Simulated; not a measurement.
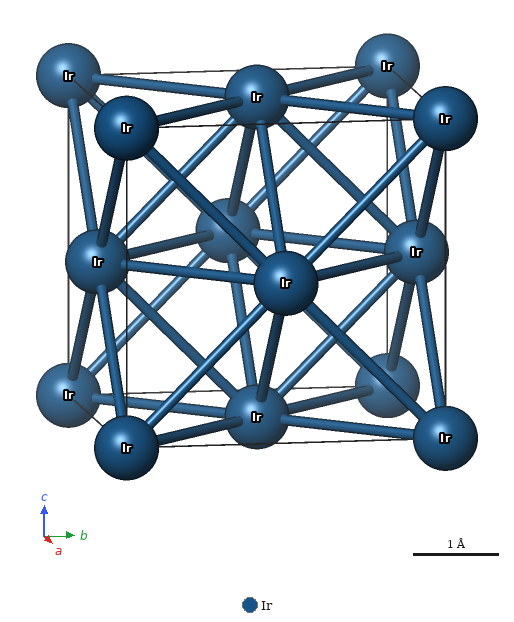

Fig. 1: The structure as given in the input (ball-and-stick view of the cell 4 times as large as that of the calculation, set on its symmetry axes, seen slightly off an axis). An atom can appear more than once, as a periodic image. Near neighbours in the periodic cell (some may lie outside the picture): Ir has 12 Ir at 2.72 Å.

**Ir: single-point calculation**

Ir (Fm-3m, 1 atom in the cell), computed with DFT, r2SCAN, paw_fr, spin-orbit coupling.

**Input file**
```yaml
crystal:
  lattice:
    - [0.0, 1.9200010851, 1.9200010851]
    - [1.9200010851, 0.0, 1.9200010851]
    - [1.9200010851, 1.9200010851, 0.0]
  atoms:
    - { symbol: Ir, position: [0.0, 0.0, 0.0] }
basis:
  ecutwfc: 500
  ecutrho_ratio: 4
kpoints:
  mp_grid: { grid: [16, 16, 16] }
hamiltonian:
  xc: r2scan
  pseudopotentials: { kind: paw_fr }
scf:
  occupations: { method: gaussian, width: 0.05 }
  mixing: { preconditioner: ldos }
output:
  forces: true
  stress: true
  write_density: true
  write_potential: true
  elf: true
  volumetric_format: npy
magnetization:
  noncollinear: true
  spin_orbit: true
```

Machine: 4 threads of Arm Neoverse V1, 24 GiB of memory available, shared host.

Launched with:
```bash
dft run input.yaml --threads 4 --pin off --max-ram 9216MiB --backend cpu --events-out ev --progress --plain --runs-dir out
```

**The program's output**
```
Engine: dft, aarch64-unknown-linux-gnu
Pseudopotentials: kind: paw_fr
Pseudopotential: Ir, paw_fr, valence charge 17, recommended cutoff 500 eV (meta_gga), Ir.paw#standard-fr
Functional definition: r2SCAN
  parameter k0 = 0.174
  parameter k1 = 0.065
  parameter a1 = 4.9479
  exchange = r2scan_x(k0 = k0, k1 = k1, a1 = a1)
  correlation = r2scan_c
non-collinear run that drives no moment, with spin-orbit: no starting moment large enough to seed its density (crystal.atoms[].spin), no starting occupations that ask for one, no magnetisation constraint and no magnetic field, so the semilocal B_xc is pinned to zero
Crystal: 1 atoms, lattice volume = 14.156 Å³
Basis set: ecut = 500 eV, 339 PW (Γ), exchange–correlation on 80×80×80 points (64 copies of the dense FFT grid, shifted against one another)
Bands: 26, of which v1, the nominal top of the filled ones, is band 17 counted from 1 (16 counted from 0)
Symmetry: 48 space group operations + 48 with time reversal
Magnetic group: BNS 225.117 (UNI 1619), of the structure as read, at distance tolerance 2.4e-5 Å
k-points: 145 of 4096
Projection manifold: j_resolved (fully-relativistic pseudo-atomic orbitals)
Non-local potential: Ir, projectors of the file, l = 0: 3, l = 1: 4, l = 2: 4, l = 3: 2
PAW form: soft (Blöchl's): semilocal exchange-correlation on the pseudo side does not see the compensation charge
PAW frozen core: Ir, regenerated for the run's functional (the file was generated under x = pbe(κ = 0.804, μ = 0.2195149727645171), c = pbe(β = 0.06672455060314922))
PAW one-centre angular grid: Ir, 590 points (default); XC on 160 Gauss nodes
Initial density: superposition of atomic densities (chi_scale 0.1, normalization cell)
Initial wavefunctions: pseudopotential atomic-orbital guess
Functional: x = r2scan, c = r2scan; τ floored in thin density (d = 2e-4 eV/Å³)
spin=Noncollinear: LDOS preconditioning applied to the charge; magnetization (m_x, m_y, m_z) channels mix plain (no charge-response kernel on spin).
iter 1 solved again at ethr=8.55e-4 eV; its pass at ethr=3.10e-3 eV (dr2=1.45e-1 eV) is discarded
SCF iter   1: F=—  HF=-11923.883215 eV  |F-HF|=—  |Δ(HF+E_count)|=         —  Δρ=4.15e-2  dr2=1.47e-1  dr2_τ=5.83e-3  dr2_m=0.00e0 (ungated)  ethr=8.55e-4  |M|=0.00e0 ∫|m|=0.00e0 μB  |m|>n=0.0e0 m-floor=0.0e0 τ_xc=0.0e0  β_m=0.30  ⟨swp⟩=1.5  Hψ=11764  notcnv=0
SCF iter   2: F=—  HF=-11923.899374 eV  |F-HF|=—  |Δ(HF+E_count)|=   1.62e-2  Δρ=2.73e-2  dr2=4.63e-2  dr2_τ=1.35e-3  dr2_m=0.00e0 (ungated)  ethr=8.55e-4  |M|=0.00e0 ∫|m|=0.00e0 μB  |m|>n=0.0e0 m-floor=0.0e0 τ_xc=0.0e0  β_m=0.50  ⟨swp⟩=2.0  Hψ=2544  notcnv=0
SCF iter   3: F=—  HF=-11923.906508 eV  |F-HF|=—  |Δ(HF+E_count)|=   7.13e-3  Δρ=8.17e-3  dr2=3.36e-3  dr2_τ=1.08e-4  dr2_m=0.00e0 (ungated)  ethr=2.72e-4  |M|=0.00e0 ∫|m|=0.00e0 μB  |m|>n=0.0e0 m-floor=0.0e0 τ_xc=0.0e0  β_m=0.62  ⟨swp⟩=2.7  Hψ=3406  notcnv=0  defer=46
SCF iter   4: F=—  HF=-11923.909168 eV  |F-HF|=—  |Δ(HF+E_count)|=   2.66e-3  Δρ=1.13e-3  dr2=6.60e-5  dr2_τ=5.73e-6  dr2_m=0.00e0 (ungated)  ethr=1.98e-5  |M|=0.00e0 ∫|m|=0.00e0 μB  |m|>n=0.0e0 m-floor=0.0e0 τ_xc=0.0e0  β_m=0.72  ⟨swp⟩=2.0  Hψ=3157  notcnv=0  defer=58
SCF iter   5: F=—  HF=-11923.909277 eV  |F-HF|=—  |Δ(HF+E_count)|=   1.09e-4  Δρ=2.11e-4  dr2=2.72e-6  dr2_τ=1.64e-7  dr2_m=0.00e0 (ungated)  ethr=3.88e-7  |M|=0.00e0 ∫|m|=0.00e0 μB  |m|>n=0.0e0 m-floor=0.0e0 τ_xc=0.0e0  β_m=0.86  ⟨swp⟩=2.0  Hψ=2878  notcnv=0  defer=58
SCF iter   6: F=-11923.909285 eV  HF=-11923.909285 eV  |F-HF|=6.56e-8  |Δ(HF+E_count)|=   7.98e-6  Δρ=2.64e-5  dr2=3.15e-8  dr2_τ=2.08e-9  dr2_m=0.00e0 (ungated)  ethr=5.88e-10  |M|=0.00e0 ∫|m|=0.00e0 μB  |m|>n=0.0e0 m-floor=0.0e0 τ_xc=0.0e0  ⟨swp⟩=7.4  Hψ=12748  notcnv=0
SCF 1 converged in 6 iterations: F = -11923.909285 eV  dr2 = 3.15e-8
  greatest PAW one-centre occupation: 1.000 electrons in one spin orbital (limit 2), on the Ir atom at site 0 (counted from 0), in its partial waves of l = 0
```

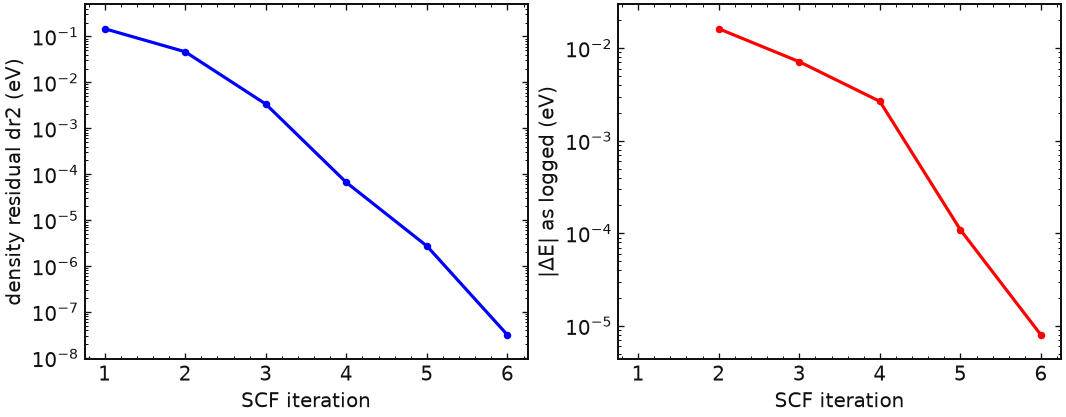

Fig. 2: Convergence of the self-consistent field: density residual dr2 and size of the energy change against the SCF iteration. The residual falls at every step.

```
SCF converged after 6 iterations
Magnetization: |M| = 0.0000 μB,  M = (+0.0000, +0.0000, +0.0000) μB
Absolute magnetization: 0.0000 μB (∫|m|)
  site 0: m = (+0.0000, +0.0000, +0.0000) μB, |m| = 0.0000 μB  (R = 1.12 Å)
Free energy (F): -11923.909285 eV
Harris-Foulkes:  -11923.909285 eV  (|F-HF|=6.56e-8)
Internal energy: -11923.906808 eV  (E = F + TS)
E sigma→0 (E₀):  -11923.908047 eV
Entropy (-TS):   -0.002477 eV (-2.477 meV/atom)
Fermi energy:    25.632772 eV
--- Per-component energies (eV) ---
  E_band       = -105.179309
  E_kinetic    = 623.168483
  E_local      = -1063.933970  (includes V_loc(G=0)·N_el)
  E_nonlocal   = 65.586686
  E_hartree    = 409.762720
  E_xc         = -255.456461
  E_vxc        = -333.659911  (∫ρ·V_xc dr)
  E_paw        = -9218.341210  (= ΣΔE_a)
  E_vpaw       = -236.585467  (= ΣTr[D̂ρ^β])
  E_aug_tail   = -0.000018  (compensation charges beyond the density's cutoff)
  E_vtau       = 20.714477  (kinetic-family band-sum trace: ∫τ·v_τ [+ j·A + Jᵃ·Aᵃ] dr)
  E_ewald      = -2484.359567
  E_core_change = -0.333470  (= ΣΔE_core)
  E_smearing   = -0.002477  (= −TS)
  E_closure    = -0.000000  (closes the sum)
  Σ components = -11923.909285   (vs F -11923.909285, Δ=0.00e0)
--- Forces (eV/Å), atoms counted from 1 ---
  atom   1  Ir     0.00000000     0.00000000     0.00000000
  max |Σ_I F_I| component: 1.18e-30 eV/Å
--- Stress (GPa, compression-positive) ---
        1.964146      -0.000000       0.000000
        0.000000       1.964146      -0.000000
       -0.000000      -0.000000       1.964146
  P = ⅓ Tr σ = 1.9641 GPa (19.641 kbar)
--- Band table (eV; the first three rows and the last of 145) ---
  k-point 0: bands = ["-69.1502", "-69.1502", "-35.0579", "-35.0579", "-21.4419", "-21.4419", "-21.4419", "-21.4419", "14.0800", "14.0800", "21.2303", "21.2303", "21.2303", "21.2303", "22.0718", "22.0718", "24.4508", "24.4508", "24.4508", "24.4508", "39.8300", "39.8300", "45.1965", "45.1965", "45.7485", "45.7485"]
  k-point 1: bands = ["-69.1474", "-69.1474", "-35.0658", "-35.0658", "-21.4724", "-21.4724", "-21.4476", "-21.4476", "14.2620", "14.2620", "21.1983", "21.1983", "21.2852", "21.2852", "22.1023", "22.1023", "24.3753", "24.3753", "24.4276", "24.4276", "40.1453", "40.1453", "44.7176", "44.7176", "45.7434", "45.7434"]
  k-point 2: bands = ["-69.1392", "-69.1392", "-35.0882", "-35.0882", "-21.5585", "-21.5585", "-21.4637", "-21.4637", "14.7826", "14.7826", "21.0607", "21.0607", "21.4119", "21.4119", "22.2581", "22.2581", "24.1975", "24.1975", "24.4097", "24.4097", "40.9871", "40.9871", "43.2025", "43.2025", "46.5632", "46.5632"]
  k-point 144: bands = ["-69.0492", "-69.0492", "-35.3278", "-35.3278", "-22.1442", "-22.1442", "-21.9446", "-21.9446", "19.0539", "19.0539", "20.4299", "20.4299", "20.4820", "20.4820", "23.7648", "23.7648", "27.2225", "27.2225", "34.2056", "34.2056", "34.2129", "34.2129", "35.6815", "35.6815", "39.5800", "39.5800"]
```

**File rho_z.tsv**
```
# z_ang	rho[e/angstrom^3]	m_x[e/angstrom^3]	m_y[e/angstrom^3]	m_z[e/angstrom^3]	m_norm[e/angstrom^3]
# format = dft-planar-average/11
# lattice	0.000000000	1.920001085	1.920001085
# lattice	1.920001085	0.000000000	1.920001085
# lattice	1.920001085	1.920001085	0.000000000
# sites	1
# site	77	0.000000000	0.000000000	0.000000000
0.000000	2.218115e0	0.000000e0	0.000000e0	0.000000e0	0.000000e0
0.135765	2.169336e0	0.000000e0	0.000000e0	0.000000e0	0.000000e0
0.271529	2.017975e0	0.000000e0	0.000000e0	0.000000e0	0.000000e0
0.407294	1.763948e0	0.000000e0	0.000000e0	0.000000e0	0.000000e0
0.543058	1.435627e0	0.000000e0	0.000000e0	0.000000e0	0.000000e0
0.678823	1.091872e0	0.000000e0	0.000000e0	0.000000e0	0.000000e0
0.814587	7.955399e-1	0.000000e0	0.000000e0	0.000000e0	0.000000e0
0.950352	5.835729e-1	0.000000e0	0.000000e0	0.000000e0	0.000000e0
1.086117	4.578532e-1	0.000000e0	0.000000e0	0.000000e0	0.000000e0
1.221881	3.958766e-1	0.000000e0	0.000000e0	0.000000e0	0.000000e0
1.357646	3.771062e-1	0.000000e0	0.000000e0	0.000000e0	0.000000e0
1.493410	3.958766e-1	0.000000e0	0.000000e0	0.000000e0	0.000000e0
1.629175	4.578532e-1	0.000000e0	0.000000e0	0.000000e0	0.000000e0
1.764940	5.835729e-1	0.000000e0	0.000000e0	0.000000e0	0.000000e0
1.900704	7.955399e-1	0.000000e0	0.000000e0	0.000000e0	0.000000e0
2.036469	1.091872e0	0.000000e0	0.000000e0	0.000000e0	0.000000e0
2.172233	1.435627e0	0.000000e0	0.000000e0	0.000000e0	0.000000e0
2.307998	1.763948e0	0.000000e0	0.000000e0	0.000000e0	0.000000e0
2.443762	2.017975e0	0.000000e0	0.000000e0	0.000000e0	0.000000e0
2.579527	2.169336e0	0.000000e0	0.000000e0	0.000000e0	0.000000e0
```

**File v_z.tsv**
```
# z_ang	v_es[eV]	v_tot[eV]	b_x[eV]	b_y[eV]	b_z[eV]
# format = dft-planar-average/11
# xc	r2scan
# density_cutoff_ev	2000
# datasets	Ir=:simpson_from_first_knot:soft:shift=0
# lattice	0.000000000	1.920001085	1.920001085
# lattice	1.920001085	0.000000000	1.920001085
# lattice	1.920001085	1.920001085	0.000000000
# sites	1
# site	77	0.000000000	0.000000000	0.000000000
0.000000	9.806199e-1	-1.825349e1	0.000000e0	0.000000e0	0.000000e0
0.135765	1.516090e0	-1.760286e1	0.000000e0	0.000000e0	0.000000e0
0.271529	3.064948e0	-1.568138e1	0.000000e0	0.000000e0	0.000000e0
0.407294	5.478183e0	-1.260729e1	0.000000e0	0.000000e0	0.000000e0
0.543058	8.560401e0	-8.553455e0	0.000000e0	0.000000e0	0.000000e0
0.678823	1.207811e1	-3.778358e0	0.000000e0	0.000000e0	0.000000e0
0.814587	1.572131e1	1.137163e0	0.000000e0	0.000000e0	0.000000e0
0.950352	1.907205e1	5.523928e0	0.000000e0	0.000000e0	0.000000e0
1.086117	2.167679e1	8.956750e0	0.000000e0	0.000000e0	0.000000e0
1.221881	2.322828e1	1.104333e1	0.000000e0	0.000000e0	0.000000e0
1.357646	2.371689e1	1.169181e1	0.000000e0	0.000000e0	0.000000e0
1.493410	2.322828e1	1.104333e1	0.000000e0	0.000000e0	0.000000e0
1.629175	2.167679e1	8.956750e0	0.000000e0	0.000000e0	0.000000e0
1.764940	1.907205e1	5.523928e0	0.000000e0	0.000000e0	0.000000e0
1.900704	1.572131e1	1.137163e0	0.000000e0	0.000000e0	0.000000e0
2.036469	1.207811e1	-3.778358e0	0.000000e0	0.000000e0	0.000000e0
2.172233	8.560401e0	-8.553455e0	0.000000e0	0.000000e0	0.000000e0
2.307998	5.478183e0	-1.260729e1	0.000000e0	0.000000e0	0.000000e0
2.443762	3.064948e0	-1.568138e1	0.000000e0	0.000000e0	0.000000e0
2.579527	1.516090e0	-1.760286e1	0.000000e0	0.000000e0	0.000000e0
```

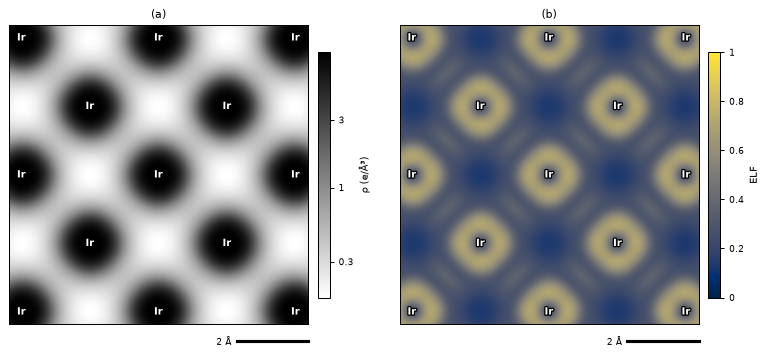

Fig. 3: (a) valence electron density; (b) ELF on the (010) plane of the conventional cell. Atoms in the plane: Ir. Ir–Ir (2.72 Å): ρ is about 0.44 e/Å³ halfway; the ELF is about 0.35 at the midpoint (nearly free electrons, as in a simple metal). Away from the nuclei the density in this plane falls to 0.17 e/Å³ at its lowest. The strong features right at Ir lie inside the PAW spheres (semicore, d or f shells) and say nothing about bonding. Core electrons are frozen (PAW), so the fields are smoothed inside the atomic spheres.

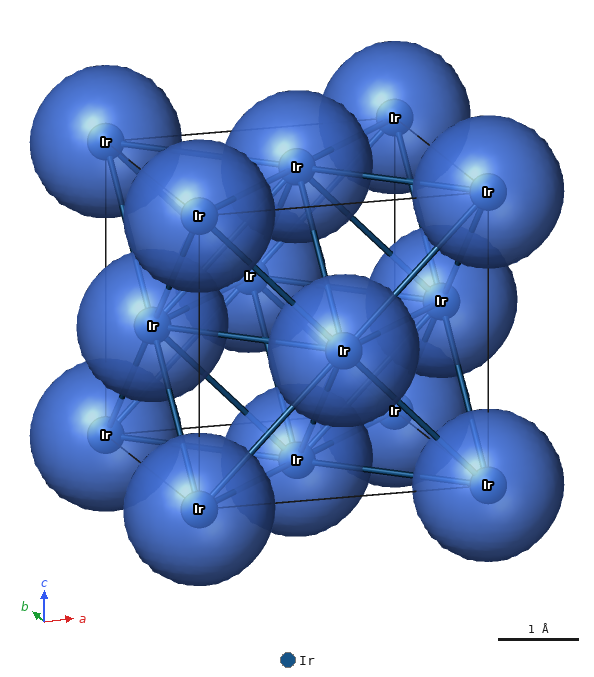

Fig. 4: Isosurface of the valence pseudo-density at 1 e/Å³ (blue), seen slightly off an axis. Sticks mark near contacts. The outline is the cell set on symmetry axes. At this value the density breaks into separate islands; it holds about 70 % of the electrons treated as valence (semicore included). It is pinched off along the Ir–Ir (2.72 Å) contacts. On the grid the lowest density along these lines, outside the cores, is 0.44 e/Å³ (Ir–Ir, 2.72 Å).

**Summary**

- outcome: converged
- space group (tolerance 0.01 Å): Fm-3m (225)
- electrons treated: 17
- free energy: −11923.9093 eV
- Fermi energy: 25.633 eV
- net moment of the cell: 0.00 μB
- integrated absolute moment: 0.00 μB
- pressure: 1.96 GPa
- largest force (length of the vector): under 0.001 eV/Å
- wall time: 8.2 s (CPU time 30 s)
- peak memory: 0.49 GiB

**Remarks**

Settings chosen away from the usual ones: scf.mixing.preconditioner = "ldos", hamiltonian.pseudopotentials = {"kind": "paw_fr"}, magnetization = {"noncollinear": true, "spin_orbit": true}.
